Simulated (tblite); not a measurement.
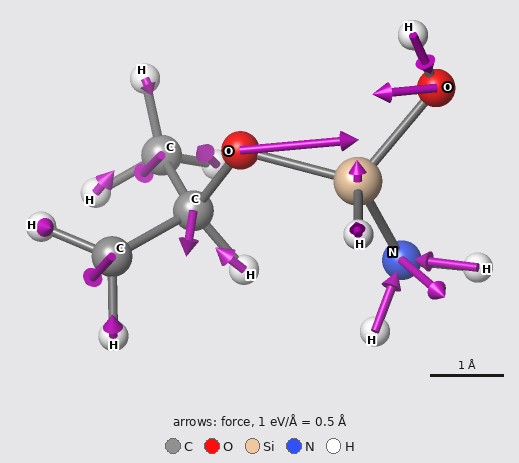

Starting geometry of C3H10NO2Si (multiplicity 2) with the computed forces as purple arrows. A ball-and-stick model, seen at a tilt.

Method: GFN2-xTB geometry optimisation, gas phase (tblite). 

**Is this structure relaxed? If not, where do the atoms go?**

It isn't relaxed: the largest force vector, on an O atom, is 3.35 eV/Å. The final displacements have little in common with the starting forces (cosine between the two patterns 0.29). The largest move after the best rigid fit is that of an H atom, 1.72 Å. By element the largest moves are H 1.72 Å, O 0.60 Å, N 0.52 Å, C 0.26 Å, Si 0.26 Å. Some distances before and after: O–Si 1.702 → 1.622 Å, H–N 1.068 → 1.007 Å, N–Si 1.791 → 1.731 Å, C–H 1.127 → 1.087 Å. Bond angles that change, for instance: C–O–Si 113.8° → 129.0°, Si–N–H 104.9° → 117.5°, Si–N–H 108.7° → 119.0°. Among other motions, groups turn about O–Si by about 90°, C–O by about 40°, O–Si by about 40°. After 193 geometry steps the energy has fallen by 120.1 kJ/mol. The run took 1 s on 1 thread of Arm Neoverse V2, with other jobs on the host.
